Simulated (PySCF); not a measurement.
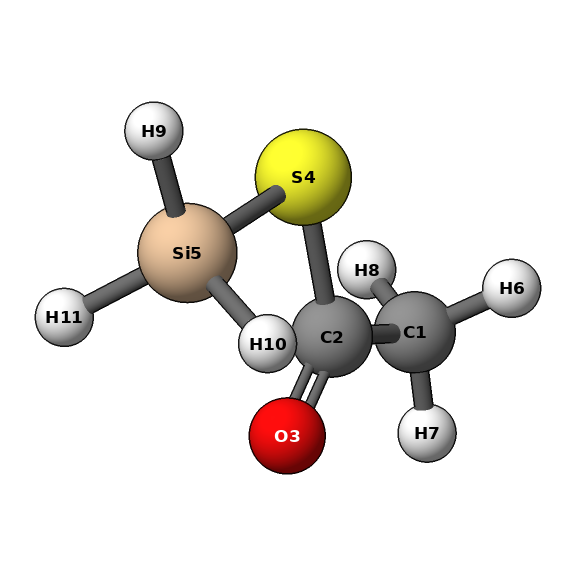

The questions are on isotropic NMR shieldings of the C atoms. Computed geometry: PBE0-D3(BJ)/def2-SVP optimisation. No frequency run is at hand to confirm it as a minimum. Properties computed with GIAO PBE/pcSseg-2 NMR shielding, non-relativistic, gas phase (PySCF 2.14.0).

Give the isotropic NMR shieldings of the C atoms atom by atom.

```tsv
atom	σ (ppm)
C1	144.6
C2	−27.9
```

The PBE/pcSseg-2 NMR shielding run behind this (11 atoms in its input) took 40 s (wall time) on one thread of Arm Neoverse V2, with a peak memory of 0.87 GiB. The host was shared with other jobs.
